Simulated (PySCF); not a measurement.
# C2H6N2SeSi: core binding energies at several levels of theory, part 2 of 4

PySCF 2.14.0. Atoms count from 0. Earlier steps stand in the parts before.

## Step 5: Core holes by ΔSCF: PBE0, X2C

Job settings and geometry (Å):

```
{"job": {"kind": "xps", "xc": "PBE0"}, "charge": 0, "multiplicity": 1}
N     -2.030418    -2.090239    -1.760151
C     -1.487573    -1.343053    -1.058320
Si    -0.580376    -0.166877     0.075720
N     -0.865210     1.408924    -0.538018
C      1.254039    -0.531129     0.009071
Se     2.227453     0.790550     1.083514
H     -1.082797    -0.487823     1.447327
H     -1.804906     1.720418    -0.755072
H     -0.287232     2.164733    -0.182907
H      1.620632    -0.391904    -1.019546
H      1.514646    -1.548833     0.332555
H      1.557763     0.446770     2.349642
```

With the program's defaults for keys left out, this is: delta-SCF UKS PBE0, pcX-2 on the ionised atom, pcseg-1 elsewhere, spin-free X2C.

The log of the run:

```text
ground state, core basis on atom 0 (N), 162 functions
  cycle   1  E = -2902.09344050  |g| = 4.90e-01
  cycle   2  E = -2901.97257901  |g| = 8.88e-01
  cycle   3  E = -2902.14552576  |g| = 1.86e-01
  cycle   4  E = -2902.15248009  |g| = 5.47e-02
  cycle   5  E = -2902.15312821  |g| = 1.23e-02
  cycle   6  E = -2902.15316531  |g| = 2.02e-03
  cycle   7  E = -2902.15316638  |g| = 6.09e-04
  cycle   8  E = -2902.15316487  |g| = 2.42e-04
  E(ground) = -2902.15549201 Eh
hole in N 1s of atom 0
  cycle   1  E = -2886.58175586  |g| = 1.85e+00
  cycle   2  E = -2882.36448110  |g| = 2.73e+00
  cycle   3  E = -2886.63535897  |g| = 1.00e+00
  cycle   4  E = -2887.12376622  |g| = 6.09e-01
  cycle   5  E = -2887.25393647  |g| = 2.71e-01
  cycle   6  E = -2887.27872092  |g| = 6.43e-02
  cycle   7  E = -2887.28168576  |g| = 2.97e-02
  cycle   8  E = -2887.28210829  |g| = 8.73e-03
  cycle   9  E = -2887.28217541  |g| = 4.55e-03
  cycle  10  E = -2887.28220102  |g| = 2.37e-03
  cycle  11  E = -2887.28221162  |g| = 1.70e-03
  cycle  12  E = -2887.28221573  |g| = 7.50e-04
  cycle  13  E = -2887.28221605  |g| = 2.59e-04
  E(ion) = -2887.28454668 Eh   <S^2> = 0.7949   hole on atom = 1.000   binding energy = 404.659 eV
ground state, core basis on atom 1 (C), 162 functions
  cycle   1  E = -2902.14511335  |g| = 6.95e-02
  cycle   2  E = -2902.14339850  |g| = 9.71e-02
  cycle   3  E = -2902.14514812  |g| = 3.73e-02
  cycle   4  E = -2902.14545462  |g| = 1.36e-03
  cycle   5  E = -2902.14545470  |g| = 2.70e-04
  E(ground) = -2902.14774891 Eh
hole in C 1s of atom 1
  cycle   1  E = -2890.90089160  |g| = 1.51e+00
  cycle   2  E = -2885.72149097  |g| = 2.66e+00
  cycle   3  E = -2887.27870191  |g| = 1.79e+00
  cycle   4  E = -2891.17347661  |g| = 7.98e-01
  cycle   5  E = -2890.43326971  |g| = 9.27e-01
  cycle   6  E = -2891.42397212  |g| = 1.82e-01
  cycle   7  E = -2891.43671327  |g| = 1.15e-01
  cycle   8  E = -2891.44170316  |g| = 5.42e-02
  cycle   9  E = -2891.44368893  |g| = 1.56e-02
  cycle  10  E = -2891.44396050  |g| = 6.31e-03
  cycle  11  E = -2891.44400671  |g| = 3.73e-03
  cycle  12  E = -2891.44402444  |g| = 2.40e-03
  cycle  13  E = -2891.44404167  |g| = 1.09e-03
  cycle  14  E = -2891.44404530  |g| = 5.84e-04
  cycle  15  E = -2891.44404509  |g| = 3.72e-04
  E(ion) = -2891.44634985 Eh   <S^2> = 0.7987   hole on atom = 1.000   binding energy = 291.200 eV
ground state, core basis on atom 2 (Si), 173 functions
  cycle   1  E = -2902.21319819  |g| = 2.11e-01
  cycle   2  E = -2902.21330768  |g| = 3.48e-02
  cycle   3  E = -2902.21333395  |g| = 2.72e-02
  cycle   4  E = -2902.21344268  |g| = 1.32e-02
  cycle   5  E = -2902.21347935  |g| = 1.81e-03
  cycle   6  E = -2902.21347710  |g| = 3.89e-04
  E(ground) = -2902.21591508 Eh
hole in Si 1s of atom 2
  cycle   1  E = -2833.31506552  |g| = 4.39e+00
  cycle   2  E = -2833.39779210  |g| = 2.07e+00
  cycle   3  E = -2833.68302210  |g| = 1.17e+00
  cycle   4  E = -2834.21161865  |g| = 6.26e-01
  cycle   5  E = -2834.37538970  |g| = 1.75e-01
  cycle   6  E = -2834.38975458  |g| = 4.32e-02
  cycle   7  E = -2834.39053665  |g| = 1.57e-02
  cycle   8  E = -2834.39065649  |g| = 2.31e-03
  cycle   9  E = -2834.39066011  |g| = 5.21e-04
  cycle  10  E = -2834.39065941  |g| = 1.74e-04
  E(ion) = -2834.39309821 Eh   <S^2> = 0.7517   hole on atom = 1.000   binding energy = 1845.553 eV
hole in Si 2p of atom 2
  cycle   1  E = -2897.92730799  |g| = 1.23e+00
  cycle   2  E = -2897.72499393  |g| = 1.16e+00
  cycle   3  E = -2898.07905897  |g| = 6.15e-01
  cycle   4  E = -2898.24054946  |g| = 1.87e-01
  cycle   5  E = -2898.25473170  |g| = 5.31e-02
  cycle   6  E = -2898.25603815  |g| = 1.90e-02
  cycle   7  E = -2898.25621279  |g| = 2.97e-03
  cycle   8  E = -2898.25622041  |g| = 7.36e-04
  cycle   9  E = -2898.25621945  |g| = 2.81e-04
  E(ion) = -2898.25866449 Eh   <S^2> = 0.7523   hole on atom = 1.002   binding energy = 107.682 eV
  2p3/2 = 107.429 eV   2p1/2 = 108.048 eV
ground state, core basis on atom 3 (N), 162 functions
  cycle   1  E = -2902.15378399  |g| = 7.30e-02
  cycle   2  E = -2902.15376982  |g| = 1.82e-02
  cycle   3  E = -2902.15373884  |g| = 2.23e-02
  cycle   4  E = -2902.15384198  |g| = 2.38e-03
  cycle   5  E = -2902.15384202  |g| = 1.08e-03
  cycle   6  E = -2902.15384262  |g| = 1.11e-04
  E(ground) = -2902.15619514 Eh
hole in N 1s of atom 3
  cycle   1  E = -2886.59040045  |g| = 1.87e+00
  cycle   2  E = -2886.07805671  |g| = 1.94e+00
  cycle   3  E = -2887.23015228  |g| = 3.58e-01
  cycle   4  E = -2887.23043526  |g| = 3.47e-01
  cycle   5  E = -2887.28341233  |g| = 8.43e-02
  cycle   6  E = -2887.28658687  |g| = 1.48e-02
  cycle   7  E = -2887.28671446  |g| = 2.73e-03
  cycle   8  E = -2887.28672002  |g| = 1.33e-03
  cycle   9  E = -2887.28672132  |g| = 6.44e-04
  cycle  10  E = -2887.28672140  |g| = 3.11e-04
  E(ion) = -2887.28917950 Eh   <S^2> = 0.7602   hole on atom = 1.000   binding energy = 404.552 eV
ground state, core basis on atom 4 (C), 162 functions
  cycle   1  E = -2902.14285276  |g| = 6.18e-02
  cycle   2  E = -2902.14271615  |g| = 3.56e-02
  cycle   3  E = -2902.14284576  |g| = 2.65e-02
  cycle   4  E = -2902.14300583  |g| = 5.98e-03
  cycle   5  E = -2902.14301223  |g| = 1.14e-03
  cycle   6  E = -2902.14301184  |g| = 1.46e-04
  E(ground) = -2902.14515744 Eh
hole in C 1s of atom 4
  cycle   1  E = -2890.87758813  |g| = 1.52e+00
  cycle   2  E = -2890.17739699  |g| = 1.82e+00
  cycle   3  E = -2891.40075492  |g| = 3.50e-01
  cycle   4  E = -2891.42467272  |g| = 2.74e-01
  cycle   5  E = -2891.45565336  |g| = 9.10e-02
  cycle   6  E = -2891.45941686  |g| = 1.35e-02
  cycle   7  E = -2891.45949981  |g| = 5.66e-03
  cycle   8  E = -2891.45951904  |g| = 1.83e-03
  cycle   9  E = -2891.45952393  |g| = 6.87e-04
  cycle  10  E = -2891.45952560  |g| = 2.62e-04
  E(ion) = -2891.46165347 Eh   <S^2> = 0.7677   hole on atom = 1.000   binding energy = 290.713 eV
```

Run time: 76 s. Hardware: 1 thread of Arm Neoverse V1, shared host; peak memory 0.78 GiB.

Binding energies by hole, beside the orbital energy of the ground state; the difference holds orbital relaxation and, for a density functional, its self-interaction error:

| hole | stands for | environment | ΔSCF (eV; 2p as the shell's mean) | −ε (eV) | ⟨S²⟩ |
| --- | --- | --- | --- | --- | --- |
| N1s on N0 | N0 | nitrile nitrogen | 404.66 | 391.8 | 0.795 |
| C1s on C1 | C1 | nitrile carbon | 291.20 | 279.0 | 0.799 |
| Si1s on Si2 | Si2 | silicon bonded to 2 C, N, H | 1845.55 | 1807.8 | 0.752 |
| Si2p on Si2 | Si2 | silicon bonded to 2 C, N, H | 107.64 | 100.6 | 0.752 |
| N1s on N3 | N3 | nitrogen bonded to Si, 2 H | 404.55 | 391.6 | 0.760 |
| C1s on C4 | C4 | sp3 CH2 bonded to Se and Si | 290.71 | 279.6 | 0.768 |

With the spin-orbit splitting: Si2 2p3/2 107.43, 2p1/2 108.05 eV. The table gives each 2p level as the mean over the whole 2p shell (two parts 2p3/2, one part 2p1/2), which differs a little from the single hole in the log.

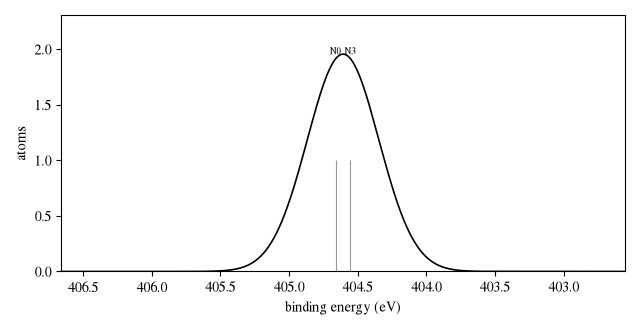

The N1s photoelectron lines, weighted by the number of atoms. Lines are broadened to a width of 0.60 eV (Gaussian).

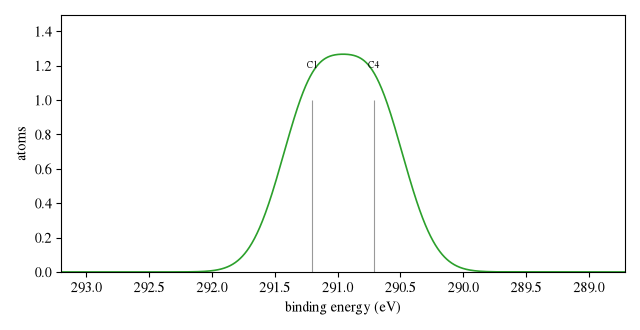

The C1s photoelectron lines, weighted by the number of atoms. Lines are broadened to a width of 0.60 eV (Gaussian).

## Step 6: Core-electron binding energies: PBE, X2C

Same as in step 5 but for these lines:

```diff
@@ -1,2 +1,2 @@
-{"job": {"kind": "xps", "xc": "PBE0"}, "charge": 0, "multiplicity": 1}
+{"job": {"kind": "xps", "xc": "PBE"}, "charge": 0, "multiplicity": 1}
 N     -2.030418    -2.090239    -1.760151
```

With the program's defaults for keys left out, this is: delta-SCF UKS PBE, pcX-2 on the ionised atom, pcseg-1 elsewhere, spin-free X2C.

The log of the run:

```text
ground state, core basis on atom 0 (N), 162 functions
  cycle   1  E = -2901.96427506  |g| = 6.03e-01
  cycle   2  E = -2901.65232395  |g| = 1.29e+00
  cycle   3  E = -2902.01633227  |g| = 4.01e-01
  cycle   4  E = -2902.05023728  |g| = 1.00e-01
  cycle   5  E = -2902.05258791  |g| = 2.66e-02
  cycle   6  E = -2902.05276614  |g| = 5.72e-03
  cycle   7  E = -2902.05277867  |g| = 1.93e-03
  cycle   8  E = -2902.05277893  |g| = 8.49e-04
  cycle   9  E = -2902.05277905  |g| = 2.01e-04
  E(ground) = -2902.05601949 Eh
hole in N 1s of atom 0
  cycle   1  E = -2886.49868969  |g| = 1.86e+00
  cycle   2  E = -2881.60174363  |g| = 2.99e+00
  cycle   3  E = -2886.23683088  |g| = 1.22e+00
  cycle   4  E = -2886.87001305  |g| = 9.02e-01
  cycle   5  E = -2886.34373383  |g| = 9.35e-01
  cycle   6  E = -2887.11113761  |g| = 3.74e-01
  cycle   7  E = -2887.19635062  |g| = 1.24e-01
  cycle   8  E = -2887.17090393  |g| = 1.80e-01
  cycle   9  E = -2887.19915098  |g| = 6.35e-02
  cycle  10  E = -2887.20329182  |g| = 1.35e-02
  cycle  11  E = -2887.20339556  |g| = 5.29e-03
  cycle  12  E = -2887.20340147  |g| = 3.11e-03
  cycle  13  E = -2887.20341283  |g| = 3.34e-04
  E(ion) = -2887.20667774 Eh   <S^2> = 0.8064   hole on atom = 1.000   binding energy = 404.071 eV
ground state, core basis on atom 1 (C), 162 functions
  cycle   1  E = -2902.04436801  |g| = 8.65e-02
  cycle   2  E = -2902.03793730  |g| = 1.77e-01
  cycle   3  E = -2902.04405972  |g| = 6.11e-02
  cycle   4  E = -2902.04488419  |g| = 6.55e-03
  cycle   5  E = -2902.04489509  |g| = 1.20e-03
  cycle   6  E = -2902.04489423  |g| = 3.91e-04
  E(ground) = -2902.04807931 Eh
hole in C 1s of atom 1
  cycle   1  E = -2890.81615791  |g| = 1.52e+00
  cycle   2  E = -2884.92470570  |g| = 2.93e+00
  cycle   3  E = -2886.61627458  |g| = 1.88e+00
  cycle   4  E = -2890.33541964  |g| = 1.26e+00
  cycle   5  E = -2891.31755914  |g| = 2.84e-01
  cycle   6  E = -2889.97349915  |g| = 1.06e+00
  cycle   7  E = -2891.35988666  |g| = 1.15e-01
  cycle   8  E = -2891.35512802  |g| = 1.24e-01
  cycle   9  E = -2891.36651670  |g| = 2.04e-02
  cycle  10  E = -2891.36697667  |g| = 5.11e-03
  cycle  11  E = -2891.36699090  |g| = 3.72e-03
  cycle  12  E = -2891.36699955  |g| = 1.27e-03
  cycle  13  E = -2891.36699575  |g| = 2.38e-03
  cycle  14  E = -2891.36700032  |g| = 1.24e-03
  cycle  15  E = -2891.36700249  |g| = 2.64e-04
  E(ion) = -2891.37022681 Eh   <S^2> = 0.8067   hole on atom = 1.000   binding energy = 290.559 eV
ground state, core basis on atom 2 (Si), 173 functions
  cycle   1  E = -2902.11331828  |g| = 2.70e-01
  cycle   2  E = -2902.11327977  |g| = 5.53e-02
  cycle   3  E = -2902.11314262  |g| = 5.15e-02
  cycle   4  E = -2902.11356134  |g| = 2.53e-02
  cycle   5  E = -2902.11369003  |g| = 8.09e-03
  cycle   6  E = -2902.11370747  |g| = 1.78e-03
  cycle   7  E = -2902.11370750  |g| = 2.06e-04
  E(ground) = -2902.11709706 Eh
hole in Si 1s of atom 2
  cycle   1  E = -2833.25226394  |g| = 4.42e+00
  cycle   2  E = -2831.02464460  |g| = 3.01e+00
  cycle   3  E = -2828.71243531  |g| = 2.62e+00
  cycle   4  E = -2833.95483054  |g| = 9.02e-01
  cycle   5  E = -2833.98104608  |g| = 8.44e-01
  cycle   6  E = -2834.30458687  |g| = 2.31e-01
  cycle   7  E = -2834.33418455  |g| = 8.59e-02
  cycle   8  E = -2834.33751227  |g| = 3.39e-02
  cycle   9  E = -2834.33807708  |g| = 7.95e-03
  cycle  10  E = -2834.33811232  |g| = 2.27e-03
  cycle  11  E = -2834.33811467  |g| = 1.26e-03
  cycle  12  E = -2834.33811612  |g| = 1.92e-04
  E(ion) = -2834.34151145 Eh   <S^2> = 0.7513   hole on atom = 1.000   binding energy = 1844.268 eV
hole in Si 2p of atom 2
  cycle   1  E = -2897.84021629  |g| = 1.24e+00
  cycle   2  E = -2896.06369058  |g| = 2.00e+00
  cycle   3  E = -2897.63816494  |g| = 1.00e+00
  cycle   4  E = -2898.04942795  |g| = 5.04e-01
  cycle   5  E = -2898.14902698  |g| = 2.10e-01
  cycle   6  E = -2898.17029908  |g| = 6.88e-02
  cycle   7  E = -2898.17283270  |g| = 2.06e-02
  cycle   8  E = -2898.17304044  |g| = 6.31e-03
  cycle   9  E = -2898.17306428  |g| = 1.87e-03
  cycle  10  E = -2898.17306515  |g| = 7.54e-04
  cycle  11  E = -2898.17306593  |g| = 2.10e-04
  E(ion) = -2898.17647147 Eh   <S^2> = 0.7515   hole on atom = 1.002   binding energy = 107.230 eV
  2p3/2 = 106.970 eV   2p1/2 = 107.596 eV
ground state, core basis on atom 3 (N), 162 functions
  cycle   1  E = -2902.05333677  |g| = 9.16e-02
  cycle   2  E = -2902.05320954  |g| = 3.15e-02
  cycle   3  E = -2902.05293557  |g| = 4.78e-02
  cycle   4  E = -2902.05342050  |g| = 9.61e-03
  cycle   5  E = -2902.05344004  |g| = 4.56e-03
  cycle   6  E = -2902.05344393  |g| = 4.37e-04
  E(ground) = -2902.05669764 Eh
hole in N 1s of atom 3
  cycle   1  E = -2886.50209789  |g| = 1.88e+00
  cycle   2  E = -2884.30723493  |g| = 2.58e+00
  cycle   3  E = -2886.93068611  |g| = 6.95e-01
  cycle   4  E = -2886.85918025  |g| = 8.26e-01
  cycle   5  E = -2887.12827398  |g| = 3.86e-01
  cycle   6  E = -2887.19766377  |g| = 6.84e-02
  cycle   7  E = -2887.20017884  |g| = 2.54e-02
  cycle   8  E = -2887.20051933  |g| = 1.19e-02
  cycle   9  E = -2887.20059015  |g| = 2.73e-03
  cycle  10  E = -2887.20059734  |g| = 5.41e-04
  cycle  11  E = -2887.20059924  |g| = 1.41e-04
  E(ion) = -2887.20398680 Eh   <S^2> = 0.7583   hole on atom = 1.000   binding energy = 404.163 eV
ground state, core basis on atom 4 (C), 162 functions
  cycle   1  E = -2902.04206892  |g| = 7.45e-02
  cycle   2  E = -2902.04161274  |g| = 4.98e-02
  cycle   3  E = -2902.04145302  |g| = 5.59e-02
  cycle   4  E = -2902.04211572  |g| = 2.22e-02
  cycle   5  E = -2902.04222399  |g| = 2.52e-03
  cycle   6  E = -2902.04222333  |g| = 4.29e-04
  E(ground) = -2902.04522924 Eh
hole in C 1s of atom 4
  cycle   1  E = -2890.79168979  |g| = 1.53e+00
  cycle   2  E = -2888.81609901  |g| = 2.41e+00
  cycle   3  E = -2891.14746585  |g| = 6.84e-01
  cycle   4  E = -2891.13597227  |g| = 7.13e-01
  cycle   5  E = -2891.31923335  |g| = 3.44e-01
  cycle   6  E = -2891.36998397  |g| = 9.85e-02
  cycle   7  E = -2891.37416017  |g| = 2.07e-02
  cycle   8  E = -2891.37438731  |g| = 5.60e-03
  cycle   9  E = -2891.37440331  |g| = 1.42e-03
  cycle  10  E = -2891.37440686  |g| = 4.34e-04
  E(ion) = -2891.37739862 Eh   <S^2> = 0.7638   hole on atom = 1.000   binding energy = 290.286 eV
```

It took 32 s on 1 thread of Arm Neoverse V1, shared host; peak memory 0.6 GiB.

Binding energies by hole, beside the orbital energy of the ground state; the difference holds orbital relaxation and, for a density functional, its self-interaction error:

| hole | stands for | environment | ΔSCF (eV; 2p as the shell's mean) | −ε (eV) | ⟨S²⟩ |
| --- | --- | --- | --- | --- | --- |
| N1s on N0 | N0 | nitrile nitrogen | 404.07 | 380.8 | 0.806 |
| C1s on C1 | C1 | nitrile carbon | 290.56 | 269.6 | 0.807 |
| Si1s on Si2 | Si2 | silicon bonded to 2 C, N, H | 1844.27 | 1784.5 | 0.751 |
| Si2p on Si2 | Si2 | silicon bonded to 2 C, N, H | 107.18 | 95.0 | 0.751 |
| N1s on N3 | N3 | nitrogen bonded to Si, 2 H | 404.16 | 380.8 | 0.758 |
| C1s on C4 | C4 | sp3 CH2 bonded to Se and Si | 290.29 | 270.3 | 0.764 |

With the spin-orbit splitting: Si2 2p3/2 106.97, 2p1/2 107.60 eV. The table gives each 2p level as the mean over the whole 2p shell (two parts 2p3/2, one part 2p1/2), which differs a little from the single hole in the log.

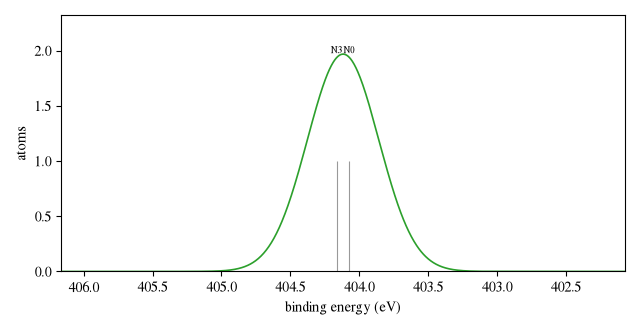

The N1s photoelectron lines, weighted by the number of atoms. Lines are broadened to a width of 0.60 eV (Gaussian).

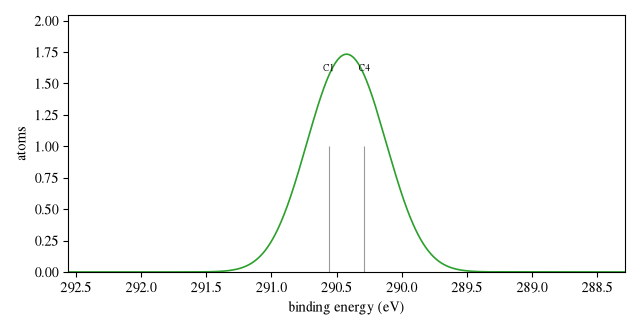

The C1s photoelectron lines, weighted by the number of atoms. Lines are broadened to a width of 0.60 eV (Gaussian).

[end of part 2 of 4]
